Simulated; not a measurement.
# SnO2 (2H monolayer): band edges against the vacuum level, part 2 of 2

Wanted: ionisation potential and electron affinity of SnO2 (2H monolayer) from density functionals and G0W0.

Density functionals and G0W0, plane waves, PAW, Coulomb interaction cut off across the vacuum. Known limits of the many-body steps: not at the basis limit; coarse mesh for a sheet; no spin-orbit coupling.

So far. Step 5 (PBE0, 6×6×1 mesh): The gap stands +2.07 eV against PBEsol. Step 6 (G0W0@PBEsol, 85 bands, 6×6×1 mesh): The gap on the mesh goes from 0.69 eV to 2.83 eV, a correction of +2.14 eV. Between the two edge states, bare exchange in place of the xc potential would open the gap by 8.45 eV, and correlation takes back 6.31 eV.

## 7. G0W0@PBEsol, 218 bands, 6×6×1 mesh

Level of this step: G0W0 on PBEsol, plane waves, PAW; PAW set soft_1.

Another rung: the empty bands reach about as high as the screening cutoff, so the two stay in balance.

input.yaml reads:

```yaml
crystal:
  lattice:
    - [3.0633657874, 0.0, 0.0]
    - [-1.5316828937, 2.652952593, 0.0]
    - [0.0, 0.0, 28.1]
  atoms:
    - { symbol: Sn, position: [0.3333333333, 0.6666666667, 0.5] }
    - { symbol: O, position: [0.6666666667, 0.3333333333, 0.5434533073] }
    - { symbol: O, position: [0.6666666667, 0.3333333333, 0.4565466927] }
  periodic: [true, true, false]
kpoints:
  mp_grid: { grid: [6, 6, 1] }
hamiltonian:
  xc: pbesol
  pseudopotentials: { kind: paw, paw: { folder: soft_1 }, xc_functional: pbe }
scf:
  occupations: { method: fixed }
gw:
  n_empty_bands: 205
  ecut_chi: 54.0
  qp_bands: [v2, c2]
  qp_kpoints: band_edges
  screening: { model: contour_deformation }
```

Started as:

```
dft run input.yaml --threads 8 --pin off --max-ram 17510MiB --backend cpu --events-out ev --progress --plain --runs-dir out
```

Numbers of over 12 decimals in the logs are rounded to 6 here.

Log:

```text
[...]
Crystal: 3 atoms, lattice volume = 228.368 Å³
Basis set: ecut = 420 eV, 4437 PW (Γ)
Bands: 17, of which v1, the nominal top of the filled ones, is band 13 counted from 1 (12 counted from 0)
Symmetry: 12 space group operations
[...]
k-points: 7 of 36 (time reversal used)
[...]
5    15     -3.2950   -12.4026    -3.8662   -17.7766  0.7556    -1.6224    -1.7871  root ?
     6    12    -10.5020   -24.8897     4.4583   -19.7317  0.7134   -11.2367   -11.2018  root
     6    13     -8.5082   -26.4270     4.8896   -20.8618  0.6996    -9.2041    -9.1838  root
     6    14     -3.6550   -12.0262    -3.6279   -17.0836  0.7532    -2.0969    -2.2255  root ?
     6    15     -3.5769   -15.3185    -3.7830   -20.8137  0.7432    -1.6002    -1.8647  root ?
[key lines of the parts left out:]
SCF converged after 8 iterations
Free energy (F): -7069.608111 eV
Fermi energy:    -8.508191 eV
```

The job ended after 20 s (8 threads of Arm Neoverse V2, shared host; peak memory 2.2 GiB).

This step gave:

```yaml
bands_summed: 218
plane_waves_in_the_screening_matrix: 195
g0w0_gap_on_the_mesh: 2.521 eV
k_of_the_valence_top: 0.3333, 0.3333, 0
k_of_the_conduction_bottom: 0, 0, 0
starting_gap_on_the_mesh: 0.6913 eV
least_direct_g0w0_gap_on_the_computed_points: 3.162 eV
```

Against the run with 6×6×1 mesh, 72 empty bands, screening to 27 eV, PAW set soft_1 files, the gap moves by −0.31 eV.

## 8. G0W0@PBEsol, 455 bands, 6×6×1 mesh

Edit input.yaml of step 7 so:

```diff
@@ -17,5 +17,6 @@
   occupations: { method: fixed }
+  convergence: { dr2_threshold: 1.0e-10 }
 gw:
-  n_empty_bands: 205
-  ecut_chi: 54.0
+  n_empty_bands: 442
+  ecut_chi: 90.0
   qp_bands: [v2, c2]
```

Log:

```text
[...]
Crystal: 3 atoms, lattice volume = 228.368 Å³
Basis set: ecut = 420 eV, 4437 PW (Γ)
Bands: 17, of which v1, the nominal top of the filled ones, is band 13 counted from 1 (12 counted from 0)
Symmetry: 12 space group operations
[...]
k-points: 7 of 36 (time reversal used)
[...]
5    15     -3.2954   -12.4026    -4.0337   -17.7767  0.7528    -1.8448    -1.9551  root ?
     6    12    -10.5024   -24.8897     4.3360   -19.7317  0.7060   -11.3693   -11.3244  root *
     6    13     -8.5085   -26.4270     4.8016   -20.8618  0.6936    -9.2970    -9.2721  root *
     6    14     -3.6554   -12.0263    -3.7674   -17.0836  0.7511    -2.2738    -2.3654  root *
     6    15     -3.5773   -15.3186    -3.9555   -20.8137  0.7392    -1.8690    -2.0377  root * ?
[key lines of the parts left out:]
SCF converged after 10 iterations
Free energy (F): -7069.608111 eV
Fermi energy:    -8.508514 eV
```

It took 1.8 min on 8 threads; peak memory 5.5 GiB.

This step gave:

| Item | Value |
| --- | --- |
| bands summed | 455 |
| plane waves in the screening matrix | 457 |
| G0W0 gap on the mesh | 2.496 eV |
| k of the valence top | 0.3333, 0.3333, 0 |
| k of the conduction bottom | 0, 0, 0 |
| starting gap on the mesh | 0.6913 eV |
| least direct G0W0 gap on the computed points | 3.240 eV |

Against the run with 6×6×1 mesh, 205 empty bands, screening to 54 eV, PAW set soft_1 files, the gap moves by −0.03 eV.

## 9. G0W0@PBEsol, 826 bands, 6×6×1 mesh

Edit input.yaml of step 8 so:

```diff
@@ -17,6 +17,5 @@
   occupations: { method: fixed }
-  convergence: { dr2_threshold: 1.0e-10 }
 gw:
-  n_empty_bands: 442
-  ecut_chi: 90.0
+  n_empty_bands: 813
+  ecut_chi: 135.0
   qp_bands: [v2, c2]
```

Log:

```text
[...]
Crystal: 3 atoms, lattice volume = 228.368 Å³
Basis set: ecut = 420 eV, 4437 PW (Γ)
Bands: 17, of which v1, the nominal top of the filled ones, is band 13 counted from 1 (12 counted from 0)
Symmetry: 12 space group operations
[...]
k-points: 7 of 36 (time reversal used)
[...]
5    15     -3.2950   -12.4026    -4.1643   -17.7766  0.7519    -2.0059    -2.0852  root
     6    12    -10.5020   -24.8897     4.2136   -19.7317  0.7010   -11.5050   -11.4465  root
     6    13     -8.5082   -26.4270     4.6365   -20.8618  0.6908    -9.4758    -9.4369  root
     6    14     -3.6550   -12.0262    -3.8886   -17.0836  0.7505    -2.4173    -2.4862  root
     6    15     -3.5769   -15.3185    -4.1142   -20.8137  0.7375    -2.0804    -2.1960  root ?
[key lines of the parts left out:]
SCF converged after 8 iterations
Free energy (F): -7069.608111 eV
Fermi energy:    -8.508191 eV
```

Wall time 7.5 min (8 threads); peak memory 13 GiB; 57 min of CPU time.

Numbers from this step:

```
bands summed                                 : 826
plane waves in the screening matrix          : 779
G0W0 gap on the mesh                         : 2.564 eV
k of the valence top                         : 0.3333, 0.3333, 0
k of the conduction bottom                   : 0, 0, 0
starting gap on the mesh                     : 0.6913 eV
least direct G0W0 gap on the computed points : 3.292 eV
```

Against the run with 6×6×1 mesh, 442 empty bands, screening to 90 eV, PAW set soft_1 files, the gap moves by +0.07 eV.

## 10. Edges on one scale

Energies in eV below the vacuum level of the top face. Times are wall times on 8 threads of Arm Neoverse V2, shared host, good to a factor of about two.

| level | mesh | ionisation potential | electron affinity | difference | time |
| --- | --- | --- | --- | --- | --- |
| PBEsol | 9×9×1 | 8.51 | 7.82 | 0.69 | 1.7 s |
| r2SCAN | 9×9×1 | 8.92 | 7.81 | 1.11 | 2.7 s |
| HSE06 | 6×6×1 | 9.76 | 7.73 | 2.03 | 13 s |
| PBE0 | 6×6×1 | 10.17 | 7.41 | 2.76 | 12 s |
| G0W0@PBEsol, 85 bands | 6×6×1 | 9.42 | 6.58 | 2.83 | 5.6 s |
| G0W0@PBEsol, 218 bands | 6×6×1 | 9.18 | 6.66 | 2.52 | 20 s |
| G0W0@PBEsol, 455 bands | 6×6×1 | 9.27 | 6.78 | 2.50 | 1.8 min |
| G0W0@PBEsol, 826 bands | 6×6×1 | 9.44 | 6.87 | 2.56 | 7.5 min |

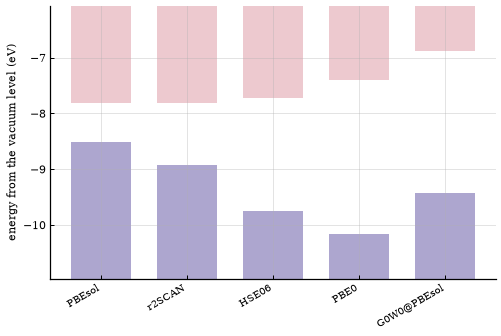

Valence (lower) and conduction (upper) bands against the vacuum level.

## 11. Outcome

```json
{"PBEsol": "IP 8.51 eV, EA 7.82 eV", "r2SCAN": "IP 8.92 eV, EA 7.81 eV", "HSE06": "IP 9.76 eV, EA 7.73 eV", "PBE0": "IP 10.17 eV, EA 7.41 eV", "G0W0@PBEsol, 826 bands (short of the band limit)": "IP 9.44 eV, EA 6.87 eV", "estimated G0W0 limit": "IP 9.64 eV, EA 6.99 eV", "known limits": "not at the basis limit; coarse mesh for a sheet; no spin-orbit coupling"}
```

What this shows: From 85 to 826 bands the ionisation potential grows by +0.02 eV while the gap changes by −0.27 eV. A line in one over the bands estimates limits of 9.64 eV and 6.99 eV; the pair below gives 9.35 eV for the first, so the estimate is still climbing and is likely low. Against PBEsol, G0W0 at that limit moves the valence edge by −1.13 eV and the conduction edge by +0.83 eV. Absolute G0W0 levels, the valence edge above all, usually converge more slowly with bands than the gap, and all values hold for this one mesh. The mesh in the plane is coarse for a sheet; gap and any exciton binding can still move on denser ones. The many-body steps are scalar-relativistic: spin-orbit coupling is not in them.

[Paths, hosts, dates, memory and timing lines, banners, echoed tables and standing remarks are left out of the program output.]

[Logs are printed without paths, hosts, clocks, repeated set-up lines and the standing remarks that a program may print on its own settings, such as how far it seeks lower states.]

[Runs of the session that timed out or met a known fault of the program may be left out.]

[Cells called generated may have been cut or substituted from an entry of the Crystallography Open Database or the Materials Project.]

[Hosts, paths, dates, database ids (printed as entryN), source tags and the programs' standing remarks are cut or masked in the printed files.]
